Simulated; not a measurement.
## N on W(110): change of the work function

Wanted: Δφ(θ) for N/W(110), starting from the hollow site.

Method: plane-wave DFT, PBE, built-in PAW.

## 1. The structure

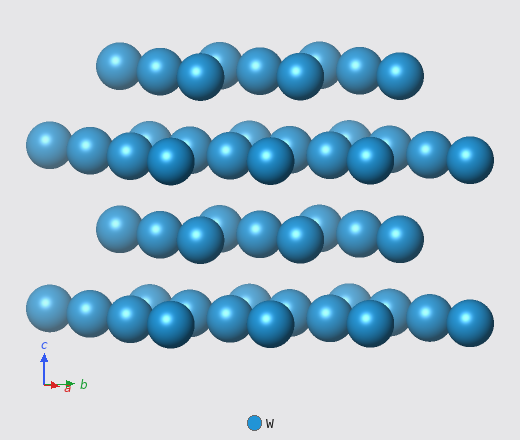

The starting structure, seen from the side, with the c axis up (tungsten blue). 3×3×1 cells are drawn. Some periodic images of atoms are drawn too.

The cell holds 4 atoms: 4 W. Cell: a = 2.737 Å, b = 2.737 Å, c = 24.703 Å, α = 90.0°, β = 90.0°, γ = 70.5°. Vacuum lies along c.

## 2. The clean slab

The bare slab comes first, as the zero from which every change is counted. The two lowest layers are held at bulk places and the upper ones relax. The dipole correction removes the false field that a one-sided slab makes across the periodic vacuum, so each face gets a flat vacuum level of its own.

File input.yaml:

```yaml
crystal:
  lattice:
    - [2.2344574285, -1.58, 0.0]
    - [2.2344574285, 1.58, 0.0]
    - [0.0, 0.0, 24.7033722856]
  atoms:
    - { symbol: W, position: [0.0, 0.0, 0.3643227287] }
    - { symbol: W, position: [0.5, 0.5, 0.4547742429] }
    - { symbol: W, position: [0.0, 0.0, 0.5452257571] }
    - { symbol: W, position: [0.5, 0.5, 0.6356772713] }
kpoints:
  mp_grid: { grid: [12, 12, 1] }
hamiltonian:
  xc: pbe
scf:
  occupations: { method: fermi_dirac, width: 0.1 }
  convergence: { dr2_threshold: 1.0e-08 }
efield:
  axis: 3
  dipole_correction: true
  ramp_position: 0.97
  ramp_width: 0.06
relax:
  f_tol: 0.02
  max_steps: 60
  constraints: [{ sites: [0, 1] }]
output:
  write_potential: true
  write_density: true
  volumetric_format: npy
```

Started as:

```sh
$ dft run input.yaml --threads 4 --pin off --max-ram 16384MiB --backend cpu --events-out ev --progress --plain --runs-dir out
```

Numbers of over 12 decimals in the logs are rounded to 6 here.

The log of the run:

```text
Engine: dft, aarch64-unknown-linux-gnu
Pseudopotentials: kind: paw
Pseudopotential: W, paw, valence charge 14, recommended cutoff 420 eV (normal), W.paw
Functional definition: PBE
  parameter kappa = 0.804
  parameter beta = 0.066725
  exchange = pbe_x(kappa = kappa, mu = beta*pi^2/3)
  correlation = pbe_c(beta = beta)
Crystal: 4 atoms, lattice volume = 174.428 Å³
Basis set: ecut = 420 eV, 3461 PW (Γ), exchange–correlation on 40×40×360 points (8 copies of the dense FFT grid, shifted against one another)
Bands: 34, of which v1, the nominal top of the filled ones, is band 28 counted from 1 (27 counted from 0)
Symmetry: 4 space group operations
k-points: 43 of 144
Non-local potential: W, projectors of the file, l = 0: 3, l = 1: 2, l = 2: 2, l = 3: 1
PAW form: soft (Blöchl's): semilocal exchange-correlation on the pseudo side does not see the compensation charge
PAW one-centre angular grid: W, 590 points (default); XC on 64 Gauss nodes
Initial density: superposition of atomic densities (neutral atoms: chi_scale 0, normalization atom), corrected by the library's trained network
Initial wavefunctions: pseudopotential atomic-orbital guess
Functional: x = pbe(κ = 0.804, μ = 0.219515), c = pbe(β = 0.066725)
SCF iter   1: F=—  HF=-41536.547941 eV  |F-HF|=—  |Δ(HF+E_count)|=         —  Δρ=9.69e-3  dr2=1.99e0  ethr=1.77e-3  p=0.000 e·Å  D=4.83e-14 V/Å  ΔV_dip=-0.00 eV  dr2_dipole=2.75e-7  V_vac-E_F(+/−)=5.06/5.06 eV  ⟨swp⟩=7.9  Hψ=15776  notcnv=0  defer=16
efield: sawtooth ramp at fractional position 0.9700 (set: `efield.ramp_position`, or a place that a band, a saddle search or an elastic batch's reference lends), width 0.0600; the density the first Hamiltonian is built on has a dipole p = 0.000 e·Å; the dipole correction subtracts the counter field D = 4.83e-14 V/Å, which shifts the + side's vacuum level by -0.00 eV against the − side's; the planar-averaged density in the ramp window peaks in size at 1.1e-5 e/Å³
automatic band count: the SCF goes on with 40 bands, as 34 were too few: the levels above may hold too much charge
preconditioner: auto → LDOS  [metal: Δε(μ)=0.044 eV  Ē_g=6.098 eV  σ=0.100 eV  W_gap=0.11  n_scr=16 (ndim 8)  ℏωp=13.8 eV  f_vac=0.562  D(μ)=3.18/eV (n_scr^D=14)  β→1.0]
SCF iter   2: F=—  HF=-41536.463453 eV  |F-HF|=—  |Δ(HF+E_count)|=   8.45e-2  Δρ=3.80e-3  dr2=1.53e-1  ethr=1.77e-3  p=-0.000 e·Å  D=-1.41e-5 V/Å  ΔV_dip=0.00 eV  dr2_dipole=9.41e-8  V_vac-E_F(+/−)=4.91/4.91 eV  ⟨swp⟩=2.0  Hψ=2409  notcnv=0  defer=46
SCF iter   3: F=—  HF=-41536.454051 eV  |F-HF|=—  |Δ(HF+E_count)|=   9.40e-3  Δρ=7.33e-4  dr2=4.77e-3  ethr=2.73e-4  p=-0.000 e·Å  D=-5.84e-6 V/Å  ΔV_dip=0.00 eV  dr2_dipole=2.39e-8  V_vac-E_F(+/−)=4.90/4.90 eV  ⟨swp⟩=1.9  Hψ=2195  notcnv=0  defer=48
SCF iter   4: F=—  HF=-41536.453642 eV  |F-HF|=—  |Δ(HF+E_count)|=   4.09e-4  Δρ=2.26e-4  dr2=2.83e-4  ethr=8.51e-6  p=-0.000 e·Å  D=-2.80e-6 V/Å  ΔV_dip=0.00 eV  dr2_dipole=3.72e-9  V_vac-E_F(+/−)=4.90/4.90 eV  ⟨swp⟩=2.2  Hψ=2210  notcnv=0  defer=48
SCF iter   5: F=—  HF=-41536.453616 eV  |F-HF|=—  |Δ(HF+E_count)|=   2.57e-5  Δρ=8.21e-5  dr2=9.88e-6  ethr=5.05e-7  p=-0.000 e·Å  D=-1.58e-6 V/Å  ΔV_dip=0.00 eV  dr2_dipole=4.44e-10  V_vac-E_F(+/−)=4.90/4.90 eV  ⟨swp⟩=2.8  Hψ=2489  notcnv=0  defer=48
SCF iter   6: F=—  HF=-41536.453677 eV  |F-HF|=—  |Δ(HF+E_count)|=   6.09e-5  Δρ=1.85e-5  dr2=1.78e-6  ethr=1.76e-8  p=-0.000 e·Å  D=-3.96e-7 V/Å  ΔV_dip=0.00 eV  dr2_dipole=1.10e-14  V_vac-E_F(+/−)=4.90/4.90 eV  ⟨swp⟩=3.0  Hψ=2816  notcnv=0  defer=46
SCF iter   7: F=—  HF=-41536.453677 eV  |F-HF|=—  |Δ(HF+E_count)|=   1.78e-7  Δρ=5.89e-6  dr2=9.96e-8  ethr=3.18e-9  p=-0.000 e·Å  D=-1.01e-7 V/Å  ΔV_dip=0.00 eV  dr2_dipole=1.15e-12  V_vac-E_F(+/−)=4.90/4.90 eV  ⟨swp⟩=2.1  Hψ=2209  notcnv=0  defer=46
SCF iter   8: F=—  HF=-41536.453677 eV  |F-HF|=—  |Δ(HF+E_count)|=   1.72e-7  Δρ=2.09e-6  dr2=1.13e-8  ethr=1.79e-11  p=-0.000 e·Å  D=-5.65e-8 V/Å  ΔV_dip=0.00 eV  dr2_dipole=6.97e-14  V_vac-E_F(+/−)=4.90/4.90 eV  ⟨swp⟩=12.3  Hψ=12536  notcnv=0
SCF iter   9: F=-41536.453677 eV  HF=-41536.453677 eV  |F-HF|=2.90e-9  |Δ(HF+E_count)|=   2.45e-9  Δρ=6.34e-7  dr2=1.02e-9  ethr=1.79e-11  p=-0.000 e·Å  D=-1.55e-8 V/Å  ΔV_dip=0.00 eV  dr2_dipole=4.30e-15  V_vac-E_F(+/−)=4.90/4.90 eV  ⟨swp⟩=10.8  Hψ=10717  notcnv=0
SCF 1 converged in 9 iterations: F = -41536.453677 eV  dr2 = 1.02e-9
  greatest PAW one-centre occupation: 1.000 electrons in one spin orbital (limit 2), on the W atom at site 0 (counted from 0), in its partial waves of l = 0
relax step   1: F+E_penalty+E_count = -41536.45367728 eV  Δ(F+E_penalty+E_count) = +0.000e0 eV  max|allowed force component| = 6.535e-1 eV/Å  Δτ_max = 0.0000 Å  (9 SCF iters, accepted)
Bands: 40, of which v1, the nominal top of the filled ones, is band 28 counted from 1 (27 counted from 0)
Initial density: handed on by an earlier stage of this run
Initial wavefunctions: those handed on with the density
iter 1 solved again at ethr=9.58e-4 eV; its pass at ethr=3.10e-3 eV (dr2=5.36e-1 eV) is discarded
SCF iter   1: F=—  HF=-41536.451060 eV  |F-HF|=—  |Δ(HF+E_count)|=         —  Δρ=7.55e-3  dr2=5.51e-1  ethr=9.58e-4  p=-0.000 e·Å  D=-4.98e-7 V/Å  ΔV_dip=0.00 eV  dr2_dipole=8.25e-2  V_vac-E_F(+/−)=4.92/4.92 eV  ⟨swp⟩=1.6  Hψ=6453  notcnv=0  defer=49
efield: sawtooth ramp at fractional position 0.9700 (set: `efield.ramp_position`, or a place that a band, a saddle search or an elastic batch's reference lends), width 0.0600; the density the first Hamiltonian is built on has a dipole p = -0.000 e·Å; the dipole correction subtracts the counter field D = -4.98e-7 V/Å, which shifts the + side's vacuum level by +0.00 eV against the − side's; the planar-averaged density in the ramp window peaks in size at 4.2e-6 e/Å³
preconditioner: auto → LDOS  [metal: Δε(μ)=0.008 eV  Ē_g=6.108 eV  σ=0.100 eV  W_gap=0.02  n_scr=16 (ndim 8)  ℏωp=13.8 eV  f_vac=0.561  D(μ)=3.03/eV (n_scr^D=12)  β→1.0]
SCF iter   2: F=—  HF=-41536.439067 eV  |F-HF|=—  |Δ(HF+E_count)|=   1.20e-2  Δρ=5.12e-3  dr2=1.98e-1  ethr=9.58e-4  p=0.007 e·Å  D=7.37e-3 V/Å  ΔV_dip=-0.18 eV  dr2_dipole=2.51e-3  V_vac-E_F(+/−)=4.72/4.90 eV  ⟨swp⟩=2.7  Hψ=2768  notcnv=0  defer=49
SCF iter   3: F=—  HF=-41536.411540 eV  |F-HF|=—  |Δ(HF+E_count)|=   2.75e-2  Δρ=1.14e-3  dr2=8.39e-3  ethr=3.53e-4  p=0.005 e·Å  D=5.11e-3 V/Å  ΔV_dip=-0.13 eV  dr2_dipole=6.86e-5  V_vac-E_F(+/−)=4.79/4.91 eV  ⟨swp⟩=2.4  Hψ=2949  notcnv=0  defer=49
[...]
SCF iter   4: F=—  HF=-41536.466247 eV  |F-HF|=—  |Δ(HF+E_count)|=   1.02e-3  Δρ=1.79e-4  dr2=1.18e-4  ethr=9.14e-6  p=0.004 e·Å  D=3.68e-3 V/Å  ΔV_dip=-0.09 eV  dr2_dipole=5.74e-7  V_vac-E_F(+/−)=4.81/4.90 eV  ⟨swp⟩=2.5  Hψ=2483  notcnv=0  defer=49
SCF iter   5: F=—  HF=-41536.466260 eV  |F-HF|=—  |Δ(HF+E_count)|=   1.35e-5  Δρ=5.43e-5  dr2=8.97e-6  ethr=2.11e-7  p=0.003 e·Å  D=3.19e-3 V/Å  ΔV_dip=-0.08 eV  dr2_dipole=8.65e-7  V_vac-E_F(+/−)=4.82/4.90 eV  ⟨swp⟩=2.2  Hψ=2723  notcnv=0  defer=49
SCF iter   6: F=—  HF=-41536.466316 eV  |F-HF|=—  |Δ(HF+E_count)|=   5.58e-5  Δρ=1.68e-5  dr2=2.41e-6  ethr=1.60e-8  p=0.003 e·Å  D=2.93e-3 V/Å  ΔV_dip=-0.07 eV  dr2_dipole=2.53e-8  V_vac-E_F(+/−)=4.83/4.90 eV  ⟨swp⟩=2.8  Hψ=3011  notcnv=0  defer=49
SCF iter   7: F=—  HF=-41536.466316 eV  |F-HF|=—  |Δ(HF+E_count)|=   9.87e-8  Δρ=6.68e-6  dr2=1.22e-7  ethr=4.30e-9  p=0.003 e·Å  D=2.81e-3 V/Å  ΔV_dip=-0.07 eV  dr2_dipole=1.60e-9  V_vac-E_F(+/−)=4.83/4.90 eV  ⟨swp⟩=2.0  Hψ=2145  notcnv=0  defer=49
SCF iter   8: F=—  HF=-41536.466316 eV  |F-HF|=—  |Δ(HF+E_count)|=   1.35e-7  Δρ=2.67e-6  dr2=2.96e-8  ethr=2.18e-10  p=0.003 e·Å  D=2.77e-3 V/Å  ΔV_dip=-0.07 eV  dr2_dipole=8.00e-10  V_vac-E_F(+/−)=4.83/4.90 eV  ⟨swp⟩=3.0  Hψ=3071  notcnv=0  defer=49
SCF iter   9: F=-41536.466316 eV  HF=-41536.466316 eV  |F-HF|=3.74e-9  |Δ(HF+E_count)|=   1.98e-8  Δρ=7.34e-7  dr2=1.32e-9  ethr=1.79e-11  p=0.003 e·Å  D=2.76e-3 V/Å  ΔV_dip=-0.07 eV  dr2_dipole=5.96e-13  V_vac-E_F(+/−)=4.83/4.90 eV  ⟨swp⟩=11.1  Hψ=11214  notcnv=0
SCF 3 converged in 9 iterations: F = -41536.466316 eV  dr2 = 1.32e-9
relax step   3: F+E_penalty+E_count = -41536.46631625 eV  Δ(F+E_penalty+E_count) = -1.264e-2 eV  max|allowed force component| = 9.000e-2 eV/Å  Δτ_max = 0.0345 Å  (9 SCF iters, accepted)
SCF iter   1: F=—  HF=-41536.467006 eV  |F-HF|=—  |Δ(HF+E_count)|=         —  Δρ=7.95e-4  dr2=4.51e-3  ethr=1.73e-4  p=0.003 e·Å  D=2.76e-3 V/Å  ΔV_dip=-0.07 eV  dr2_dipole=5.29e-4  V_vac-E_F(+/−)=4.83/4.90 eV  ⟨swp⟩=2.1  Hψ=2956  notcnv=0  defer=49
efield: sawtooth ramp at fractional position 0.9700 (set: `efield.ramp_position`, or a place that a band, a saddle search or an elastic batch's reference lends), width 0.0600; the density the first Hamiltonian is built on has a dipole p = 0.003 e·Å; the dipole correction subtracts the counter field D = 2.76e-3 V/Å, which shifts the + side's vacuum level by -0.07 eV against the − side's; the planar-averaged density in the ramp window peaks in size at 2.5e-6 e/Å³
preconditioner: auto → LDOS  [metal: Δε(μ)=0.042 eV  Ē_g=6.069 eV  σ=0.100 eV  W_gap=0.10  n_scr=16 (ndim 8)  ℏωp=13.8 eV  f_vac=0.561  D(μ)=3.08/eV (n_scr^D=14)  β→1.0]
SCF iter   2: F=—  HF=-41536.466782 eV  |F-HF|=—  |Δ(HF+E_count)|=   2.25e-4  Δρ=3.58e-4  dr2=1.22e-3  ethr=8.05e-6  p=0.002 e·Å  D=2.05e-3 V/Å  ΔV_dip=-0.05 eV  dr2_dipole=4.65e-5  V_vac-E_F(+/−)=4.85/4.90 eV  ⟨swp⟩=2.0  Hψ=2582  notcnv=0  defer=49
SCF iter   3: F=—  HF=-41536.466693 eV  |F-HF|=—  |Δ(HF+E_count)|=   8.84e-5  Δρ=1.37e-4  dr2=1.44e-4  ethr=2.17e-6  p=0.002 e·Å  D=2.31e-3 V/Å  ΔV_dip=-0.06 eV  dr2_dipole=1.26e-5  V_vac-E_F(+/−)=4.84/4.90 eV  ⟨swp⟩=2.0  Hψ=2277  notcnv=0  defer=49
SCF iter   4: F=—  HF=-41536.466668 eV  |F-HF|=—  |Δ(HF+E_count)|=   2.55e-5  Δρ=3.26e-5  dr2=6.82e-6  ethr=2.57e-7  p=0.002 e·Å  D=2.20e-3 V/Å  ΔV_dip=-0.05 eV  dr2_dipole=8.20e-7  V_vac-E_F(+/−)=4.84/4.90 eV  ⟨swp⟩=3.4  Hψ=3097  notcnv=0  defer=49
SCF iter   5: F=—  HF=-41536.466723 eV  |F-HF|=—  |Δ(HF+E_count)|=   5.51e-5  Δρ=1.10e-5  dr2=2.53e-7  ethr=1.22e-8  p=0.002 e·Å  D=2.19e-3 V/Å  ΔV_dip=-0.05 eV  dr2_dipole=5.43e-9  V_vac-E_F(+/−)=4.84/4.90 eV  ⟨swp⟩=2.5  Hψ=2375  notcnv=0  defer=49
SCF iter   6: F=—  HF=-41536.466723 eV  |F-HF|=—  |Δ(HF+E_count)|=   2.64e-7  Δρ=4.53e-6  dr2=3.51e-8  ethr=4.52e-10  p=0.002 e·Å  D=2.20e-3 V/Å  ΔV_dip=-0.05 eV  dr2_dipole=1.68e-10  V_vac-E_F(+/−)=4.84/4.90 eV  ⟨swp⟩=2.8  Hψ=3016  notcnv=0  defer=49
SCF iter   7: F=-41536.466723 eV  HF=-41536.466723 eV  |F-HF|=5.69e-9  |Δ(HF+E_count)|=   7.88e-8  Δρ=1.73e-6  dr2=9.35e-9  ethr=1.79e-11  p=0.002 e·Å  D=2.20e-3 V/Å  ΔV_dip=-0.05 eV  dr2_dipole=1.03e-12  V_vac-E_F(+/−)=4.84/4.90 eV  ⟨swp⟩=11.5  Hψ=11409  notcnv=0
SCF 4 converged in 7 iterations: F = -41536.466723 eV  dr2 = 9.35e-9
relax step   4: F+E_penalty+E_count = -41536.46672319 eV  Δ(F+E_penalty+E_count) = -4.069e-4 eV  max|allowed force component| = 1.129e-2 eV/Å  Δτ_max = 0.0139 Å  (7 SCF iters, accepted)
NSCF: frozen V_eff on 43 k-points
the band table was solved once a step of the walk had ended and its energy, with any forces and stress, was formed, with the checks that follow a solve (9071 applications of the Hamiltonian). They found nothing against the state; the energy, forces and stress were not computed again (output.eigenvalues in the input reference)
WARN: The output density's exchange-correlation potential varies sharply where the density is thin. Do not read a vacuum level from v_tot or v_xc, or from such a field of the output density. On a cell that repeats whose density bears no net charge and no dipole along the vacuum's axis use v_es (v_loc + v_h of the components); under efield.dipole_correction with no amplitude use v_es + v_field, which holds any externa [...]
SCF converged after 7 iterations
Free energy (F): -41536.466723 eV
Harris-Foulkes:  -41536.466723 eV  (|F-HF|=5.69e-9)
Internal energy: -41536.366955 eV  (E = F + TS)
E sigma→0 (E₀):  -41536.416839 eV
Entropy (-TS):   -0.099768 eV (-24.942 meV/atom)
Fermi energy:    5.203880 eV
Dipole field:    D = 0.002197 V/Å  (p = 0.002118 e·Å, saw-weighted, corrected)
Work function:   Φ+ = 4.8447 eV   Φ− = 4.8989 eV
Levels:          The Fermi level and band energies are counted from a zero that moves with the ramp; work functions are not
--- Per-component energies (eV) ---
  E_band       = -1291.057248
  E_kinetic    = 1792.505388
  E_local      = -71121.558076  (includes V_loc(G=0)·N_el)
  E_nonlocal   = 4.576205
  E_hartree    = 34741.224890
  E_xc         = -1063.352008
  E_vxc        = -949.335306  (∫ρ·V_xc dr)
  E_paw        = -34249.938995  (= ΣΔE_a)
  E_vpaw       = -499.704010  (= ΣTr[D̂ρ^β])
  E_aug_tail   = -0.000235  (compensation charges beyond the density's cutoff)
  E_efield     = 0.000002  (sawtooth field / dipole correction)
  E_vefield    = -0.001025  (∫n·V_field dr)
  E_ewald      = 28360.175874
  E_smearing   = -0.099768  (= −TS)
  E_closure    = -0.000000  (closes the sum)
  Σ components = -41536.466723   (vs F -41536.466723, Δ=0.00e0)
--- Forces (eV/Å), atoms counted from 1 ---
  atom   1  W      0.00000000     0.00000000     0.36117714
  atom   2  W      0.00000000    -0.00000000    -0.34159757
  atom   3  W      0.00000000    -0.00000000    -0.00830034
  atom   4  W      0.00000000    -0.00000000    -0.01129449
  max |Σ_I F_I| component: 1.53e-5 eV/Å
--- Band table (eV; the first three rows and the last of 43) ---
  k-point 0: bands = [... 24 lower, 3.7540, 3.7892, 3.9762, 4.5401, 4.8127, 5.7605, 6.0199, 6.9297, ... 8 higher]
  k-point 1: bands = [... 24 lower, 3.5720, 3.7614, 4.1231, 4.4811, 4.8136, 5.3411, 6.2452, 6.7515, ... 8 higher]
  k-point 2: bands = [... 24 lower, 3.3977, 3.5331, 3.9616, 4.3822, 4.9156, 5.2947, 6.6226, 6.6532, ... 8 higher]
  k-point 42: bands = [... 24 lower, 3.7933, 5.7375, 5.8442, 6.2645, 6.3571, 6.8712, 7.2505, 8.8378, ... 8 higher]
--- Relaxed structure (4 steps of the walk, 3 accepted, 0 SCFs on fresh bases) ---
  F+E_penalty+E_count = -41536.46672319 eV   max|allowed force component| = 1.129e-2 eV/Å
  atoms:
    - { symbol: W, position: [0.0, 0.0, 0.3643227287] }
    - { symbol: W, position: [0.5, 0.5, 0.4547742429] }
    - { symbol: W, position: [-6.653931166577865e-19, 6.653931166577865e-19, 0.546759] }
    - { symbol: W, position: [0.5, 0.5, 0.635499] }
```

Wall time 28 s (4 threads of Arm Neoverse V1, shared host); peak memory 0.59 GiB; 1.9 min of CPU time.

Relaxation path:

| step | energy less that of the first step (eV) | largest force component (eV/Å) |
| --- | --- | --- |
| 1 | 0.0000 | 0.6535 |
| 2 | 0.0440 | 1.3654 |
| 3 | -0.0126 | 0.0900 |
| 4 | -0.0130 | 0.0113 |

Relaxation step 2 was tried and not accepted.

Forces are held to the 4 operations that the run works with; a distortion that breaks them can't arise in this run.

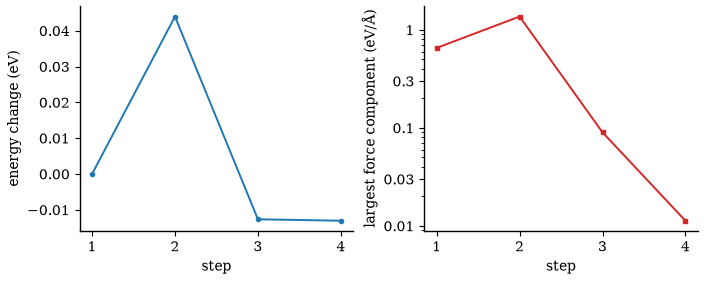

Energy and largest force along the relaxation.

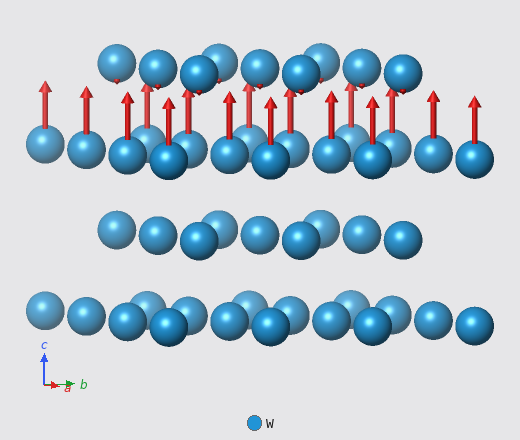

Displacements in the relaxation, exaggerated; the longest in the cell stands for 0.04 Å. 3×3×1 cells are drawn. Some periodic images of atoms are drawn too.

The atoms that moved most (Å):

| atom | dx | dy | dz | length |
| --- | --- | --- | --- | --- |
| W3 | 0.000 | 0.000 | 0.038 | 0.038 |

Final coordinates:

```xyz
4
Lattice="2.2345 -1.5800 0.0000 2.2345 1.5800 0.0000 0.0000 0.0000 24.7034" Properties=species:S:1:pos:R:3
W     0.0000    0.0000    9.0000
W     2.2345    0.0000   11.2345
W     0.0000    0.0000   13.5068
W     2.2345    0.0000   15.6990
```

Numbers from this step:

```
energy at zero smearing        : -41536.4168 eV
work function, upper face      : 4.845 eV
work function, lower face      : 4.899 eV
dipole along the normal        : 0.002118 e·Å
step between the vacuum levels : -0.05428 eV
```

Running mean over 2.234 Å of the planar mean; the ramp of the sawtooth is left out. The electron's electrostatic potential energy less the Fermi level by z:

| z (Å) | electron's electrostatic potential energy less the Fermi level (eV) |
| --- | --- |
| 4 | 4.90 |
| 5 | 4.89 |
| 6 | 4.75 |
| 7 | 3.30 |
| 8 | -5.75 |
| 9 | -12.2 |
| 10 | -12.6 |
| 11 | -12.7 |
| 12 | -12.5 |
| 13 | -12.6 |
| 14 | -13.0 |
| 15 | -12.9 |
| 16 | -11.5 |
| 17 | -2.27 |
| 18 | 4.06 |
| 19 | 4.78 |
| 20 | 4.84 |
| 21 | 4.84 |

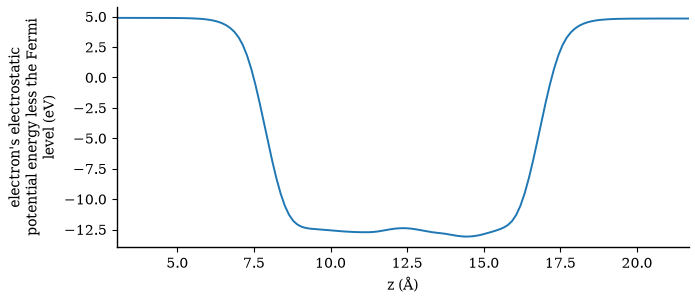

Electron's electrostatic potential energy less the Fermi level against z.

The relaxation took 4 steps and lowered the energy by 0.013 eV; the largest force on the free atoms ends at 0.011 eV/Å.

The work function of the upper face is 4.84 eV.

(Continued in part 2 of 4.)

[Logs are printed without paths, hosts, clocks, repeated set-up lines and the standing remarks that a program may print on its own settings, such as how far it seeks lower states.]

[Hosts, paths, dates, database ids (printed as entryN), source tags and the programs' standing remarks are cut or masked in the printed files.]

[Maps of the electrostatic potential energy from the program leave out the sawtooth potential of an applied field or a dipole correction, so their vacuum need not be flat; planar profiles and work functions include it.]
